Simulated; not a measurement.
## Run report: ZrB, single-point calculation

System: ZrB (Fm-3m, 2 atoms in the cell).
Method: DFT, PBE, plane waves, PAW, Ueff = 2 eV on Zr d, no spin polarisation.

The structure was built on a prototype by a generator; it need not be a known phase. Figures and captions count atoms from 1; the log counts them from 0 in places.

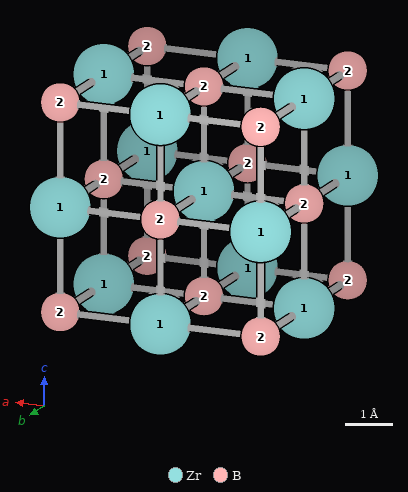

**Figure 1.** The structure (ball-and-stick view of the cell 4 times as large as that of the calculation, set on its symmetry axes, seen at an oblique angle; atoms are numbered from 1 in the order of the input). An atom can appear more than once, as a periodic image.

### Input file
```yaml
crystal:
  lattice:
    - [0.0, 2.3250013489, 2.3250013489]
    - [2.3250013489, 0.0, 2.3250013489]
    - [2.3250013489, 2.3250013489, 0.0]
  atoms:
    - { symbol: Zr, position: [0.5, 0.5, 0.5] }
    - { symbol: B, position: [0.0, 0.0, 0.0] }
basis:
  ecutwfc: 420
  ecutrho_ratio: 4
kpoints:
  mp_grid: { grid: [8, 8, 8] }
hamiltonian:
  xc: pbe
  hubbard: { sites: [{ species: Zr, l: d, u_eff: 2.0 }], double_counting: fll }
scf:
  occupations: { method: gaussian, width: 0.05 }
output:
  forces: true
  stress: true
  write_density: true
  write_potential: true
  elf: true
  volumetric_format: npy
```

Hardware: 4 threads of Arm Neoverse V2, 24 GiB of memory available, shared host.

Launch command:
```bash
dft run input.yaml --threads 4 --pin off --max-ram 8192MiB --backend cpu --events-out ev --progress --plain --runs-dir out
```

### Log
```
Zr: projections on atomic orbitals take those of the free atom [Ar 3d10] 4s2 4p6 4d2 5s2, of charge +0.00 (hamiltonian.pseudopotentials.projection_atoms); the dataset's partial waves leave at most 4.4e-6 of an orbital's norm unspanned inside its sphere
B: projections on atomic orbitals take those of the free atom [He] 2s2 2p1, of charge +0.00 (hamiltonian.pseudopotentials.projection_atoms); the dataset's partial waves leave at most 3.0e-9 of an orbital's norm unspanned inside its sphere
Engine: dft, aarch64-unknown-linux-gnu
Pseudopotentials: kind: paw
Pseudopotential: Zr, paw, valence charge 12, recommended cutoff 420 eV (normal), Zr.paw
Pseudopotential: B, paw, valence charge 3, recommended cutoff 420 eV (normal), B.paw
Functional definition: PBE
  parameter kappa = 0.804
  parameter beta = 0.06672455060314922
  exchange = pbe_x(kappa = kappa, mu = beta*pi^2/3)
  correlation = pbe_c(beta = beta)
Crystal: 2 atoms, lattice volume = 25.136 Å³
Basis set: ecut = 420 eV, 531 PW (Γ), exchange–correlation on 48×48×48 points (8 copies of the dense FFT grid, shifted against one another)
Bands: 12, of which v1, the nominal top of the filled ones, is band 8 counted from 1 (7 counted from 0)
Symmetry: 48 space group operations
Space group: Fm-3m (ITA 225), of the structure as read, at distance tolerance 2.9e-5 Å
k-points: 29 of 512
Non-local potential: Zr, projectors of the file, l = 0: 3, l = 1: 2, l = 2: 2, l = 3: 2
Non-local potential: B, projectors of the file, l = 0: 2, l = 1: 2, l = 2: 1
PAW form: soft (Blöchl's): semilocal exchange-correlation on the pseudo side does not see the compensation charge
PAW one-centre angular grid: Zr, 590 points (default); XC on 64 Gauss nodes
PAW one-centre angular grid: B, 110 points (default); XC on 64 Gauss nodes
Initial density: superposition of atomic densities (chi_scale 0.1, normalization cell, long waves kept (reshape's long-wave potential 0.00 eV rms))
Initial wavefunctions: pseudopotential atomic-orbital guess
Functional: x = pbe(κ = 0.804, μ = 0.2195149727645171), c = pbe(β = 0.06672455060314922)
SCF iter   1: F=—  HF=-4338.671990 eV  |F-HF|=—  |Δ(HF+E_count)|=         —  Δρ=8.13e-2  dr2=2.55e0  ethr=3.10e-3  ⟨swp⟩=5.0  Hψ=1757  notcnv=0
preconditioner: auto → none  [insulator: Δε(μ)=0.088 eV  Ē_g=18.511 eV  σ=0.050 eV  W_gap=0.62  n_scr=8 (ndim 8)  ℏωp=26.7 eV  f_vac=0.000  D(μ)=1.21/eV (n_scr^D=14)  ε∞_Penn≈3.1]
SCF iter   2: F=—  HF=-4338.021185 eV  |F-HF|=—  |Δ(HF+E_count)|=   6.51e-1  Δρ=2.90e-2  dr2=2.35e-1  ethr=3.10e-3  ⟨swp⟩=2.9  Hψ=900  notcnv=0  defer=16
SCF iter   3: F=—  HF=-4337.993750 eV  |F-HF|=—  |Δ(HF+E_count)|=   2.74e-2  Δρ=9.73e-3  dr2=9.20e-3  ethr=1.57e-3  ⟨swp⟩=2.0  Hψ=549  notcnv=0  defer=16
SCF iter   4: F=—  HF=-4338.020102 eV  |F-HF|=—  |Δ(HF+E_count)|=   2.64e-2  Δρ=9.38e-4  dr2=1.95e-4  ethr=6.13e-5  ⟨swp⟩=2.3  Hψ=585  notcnv=0  defer=17
SCF iter   5: F=—  HF=-4338.020066 eV  |F-HF|=—  |Δ(HF+E_count)|=   3.70e-5  Δρ=3.98e-4  dr2=2.05e-5  ethr=1.30e-6  ⟨swp⟩=2.4  Hψ=573  notcnv=0  defer=17
SCF iter   6: F=—  HF=-4338.020063 eV  |F-HF|=—  |Δ(HF+E_count)|=   2.63e-6  Δρ=1.27e-4  dr2=3.17e-6  ethr=1.36e-7  ⟨swp⟩=2.0  Hψ=435  notcnv=0  defer=17
SCF iter   7: F=—  HF=-4338.020062 eV  |F-HF|=—  |Δ(HF+E_count)|=   1.03e-6  Δρ=2.62e-5  dr2=1.17e-7  ethr=2.11e-8  ⟨swp⟩=2.0  Hψ=407  notcnv=0  defer=17
SCF iter   8: F=-4338.020062 eV  HF=-4338.020062 eV  |F-HF|=8.64e-11  |Δ(HF+E_count)|=   3.73e-8  Δρ=1.19e-6  dr2=2.17e-10  ethr=6.67e-10  ⟨swp⟩=9.1  Hψ=1780  notcnv=0
SCF 1 converged in 8 iterations: F = -4338.020062 eV  dr2 = 2.17e-10
  greatest PAW one-centre occupation: 0.996 electrons in one spin orbital (limit 2), on the Zr atom at site 0 (counted from 0), in its partial waves of l = 0
SCF converged after 8 iterations
Free energy (F): -4338.020062 eV
Harris-Foulkes:  -4338.020062 eV  (|F-HF|=8.64e-11)
Internal energy: -4338.019116 eV  (E = F + TS)
E sigma→0 (E₀):  -4338.019589 eV
Entropy (-TS):   -0.000946 eV (-0.473 meV/atom)
Fermi energy:    14.792771 eV
--- Per-component energies (eV) ---
  E_band       = -41.473435
  E_kinetic    = 389.161273
  E_local      = -560.655547  (includes V_loc(G=0)·N_el)
  E_nonlocal   = 92.215840
  E_hartree    = 176.663007
  E_xc         = -197.053456
  E_vxc        = -233.401368  (∫ρ·V_xc dr)
  E_hubbard    = 2.069859  (on-site DFT+U / exact-exchange correction)
  E_vhub       = 1.096407  (the Hubbard potential's part of the band-sum identity)
  E_paw        = -3032.794287  (= ΣΔE_a)
  E_vpaw       = -83.216092  (= ΣTr[D̂ρ^β])
  E_aug_tail   = 0.000018  (compensation charges beyond the density's cutoff)
  E_ewald      = -1207.625823
  E_smearing   = -0.000946  (= −TS)
  E_closure    = 0.000000  (closes the sum)
  Σ components = -4338.020062   (vs F -4338.020062, Δ=0.00e0)
--- Forces (eV/Å), atoms counted from 1 ---
  atom   1  Zr     0.00000000    -0.00000000    -0.00000000
  atom   2  B     -0.00000000     0.00000000    -0.00000000
  max |Σ_I F_I| component: 4.33e-29 eV/Å
--- Stress (GPa, compression-positive) ---
       37.950752       0.000000       0.000000
       -0.000000      37.950752      -0.000000
       -0.000000       0.000000      37.950752
  P = ⅓ Tr σ = 37.9508 GPa (379.508 kbar)
--- Band table (eV; the first three rows and the last of 29) ---
  k-point 0: bands = ["-32.3376", "-10.0726", "-10.0726", "-10.0726", "6.2925", "16.9260", "16.9260", "16.9260", "18.4245", "18.4245", "18.5119", "18.5119"]
  k-point 1: bands = ["-32.3200", "-10.2201", "-10.0863", "-10.0863", "6.7139", "15.7460", "16.1383", "16.1383", "17.5467", "17.5467", "19.0876", "21.0092"]
  k-point 2: bands = ["-32.2756", "-10.5620", "-10.1193", "-10.1193", "7.8303", "13.9763", "14.6269", "14.6269", "18.5294", "18.5294", "19.7118", "23.8715"]
  k-point 28: bands = ["-32.1775", "-10.6619", "-10.6619", "-10.4094", "9.2571", "13.7308", "13.8412", "13.8412", "20.0256", "20.0256", "21.9150", "22.9789"]
Occupation matrices written to [file]
```

### File rho_z.tsv
```
# z_ang	rho[e/angstrom^3]
# format = dft-planar-average/11
# lattice	0.000000000	2.325001349	2.325001349
# lattice	2.325001349	0.000000000	2.325001349
# lattice	2.325001349	2.325001349	0.000000000
# sites	2
# site	40	2.325001349	2.325001349	2.325001349
# site	5	0.000000000	0.000000000	0.000000000
0.000000	3.489747e-1
0.137002	3.514729e-1
0.274004	3.586428e-1
0.411006	3.717980e-1
0.548008	3.974147e-1
0.685010	4.461231e-1
0.822012	5.256813e-1
0.959014	6.321920e-1
1.096016	7.468969e-1
1.233018	8.440428e-1
1.370020	9.063787e-1
1.507022	9.348647e-1
1.644024	9.419836e-1
1.781026	9.348647e-1
1.918028	9.063787e-1
2.055030	8.440428e-1
2.192032	7.468969e-1
2.329034	6.321920e-1
2.466036	5.256813e-1
2.603038	4.461231e-1
2.740040	3.974147e-1
2.877042	3.717980e-1
3.014044	3.586428e-1
3.151046	3.514729e-1
```

### File v_z.tsv
```
# z_ang	v_es[eV]	v_tot[eV]
# format = dft-planar-average/11
# xc	pbe
# density_cutoff_ev	1680
# datasets	Zr=:simpson_from_first_knot:soft	B=:simpson_from_first_knot:soft
# lattice	0.000000000	2.325001349	2.325001349
# lattice	2.325001349	0.000000000	2.325001349
# lattice	2.325001349	2.325001349	0.000000000
# sites	2
# site	40	2.325001349	2.325001349	2.325001349
# site	5	0.000000000	0.000000000	0.000000000
0.000000	8.123272e0	-3.276808e0
0.137002	8.257702e0	-3.101037e0
0.274004	8.617140e0	-2.677737e0
0.411006	9.051456e0	-2.265777e0
0.548008	9.288654e0	-2.188285e0
0.685010	8.951549e0	-2.802888e0
0.822012	7.801603e0	-4.299503e0
0.959014	5.971419e0	-6.494514e0
1.096016	3.864240e0	-8.939329e0
1.233018	1.886372e0	-1.118949e1
1.370020	2.840589e-1	-1.297466e1
1.507022	-7.638470e-1	-1.411765e1
1.644024	-1.127966e0	-1.450947e1
1.781026	-7.638470e-1	-1.411765e1
1.918028	2.840589e-1	-1.297466e1
2.055030	1.886372e0	-1.118949e1
2.192032	3.864240e0	-8.939329e0
2.329034	5.971419e0	-6.494514e0
2.466036	7.801603e0	-4.299503e0
2.603038	8.951549e0	-2.802888e0
2.740040	9.288654e0	-2.188285e0
2.877042	9.051456e0	-2.265777e0
3.014044	8.617140e0	-2.677737e0
3.151046	8.257702e0	-3.101037e0
```

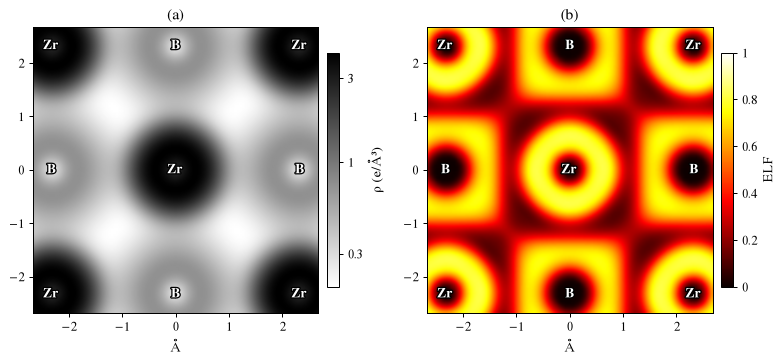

**Figure 2.** (a) valence pseudo-density; (b) electron localisation function on the (001) plane of the conventional cell. The section cuts through Zr and B sites. Zr–B (2.33 Å): ρ at the midpoint is about 0.47 e/Å³; the ELF peaks at about 0.70 in the valence shell of B, 0.8 Å from its nucleus, and drops to about 0.25 between the two atoms (no shared pair; the contact is polar). Away from the nuclei the density in this plane falls to 0.19 e/Å³ at its lowest. The strong features right at Zr lie inside the PAW spheres (semicore, d or f shells) and say nothing about bonding. In a PAW calculation such maps are meaningful between the atoms, not at the nuclei.

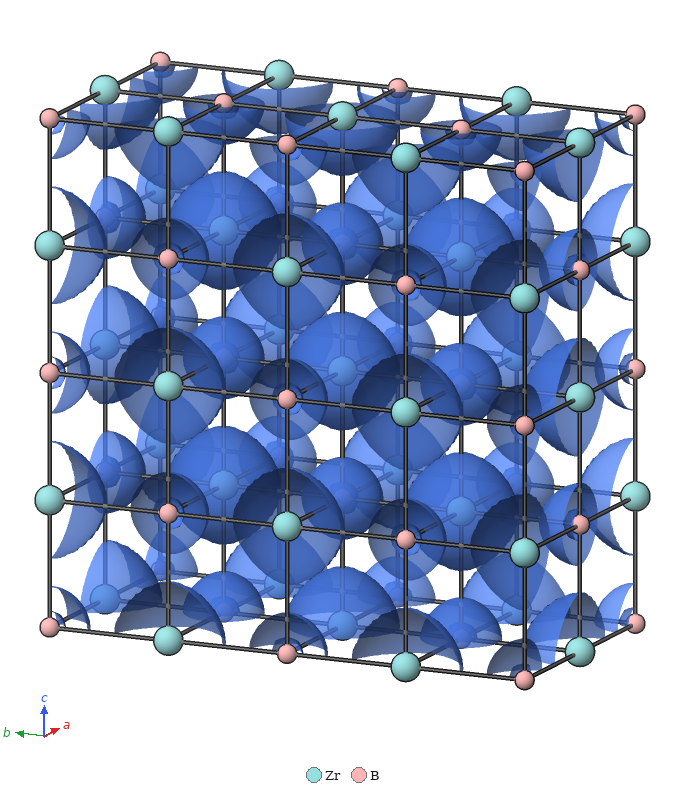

**Figure 3.** Isosurface of the valence charge density (pseudo) at 0.6 e/Å³ (blue), seen at an oblique angle. Sticks mark near contacts. The outline is the cell set on symmetry axes. At this value the density breaks into separate islands; it holds about 60 % of the electrons treated as valence (semicore included). It is pinched off along the Zr–B (2.33 Å) contacts. On the grid the lowest density along these lines, outside the cores, is 0.45 e/Å³ (Zr–B, 2.33 Å).

### Key numbers

```tsv
quantity	value
outcome	converged
space group (tolerance 0.01 Å)	Fm-3m (225)
electrons treated	15
free energy	−4338.0201 eV
Fermi energy	14.793 eV
pressure	37.95 GPa
largest force (length of the vector)	under 0.001 eV/Å
wall time	0.57 s (CPU time 1.7 s)
peak memory	0.28 GiB
```

### Notes

Settings chosen away from the usual ones: hamiltonian.hubbard = {"sites": [{"species": "Zr", "l": "d", "u_eff": 2.0}], "double_counting": "fll"}. The cell is under a pressure of 38 GPa at this level, so it is not at its equilibrium volume.
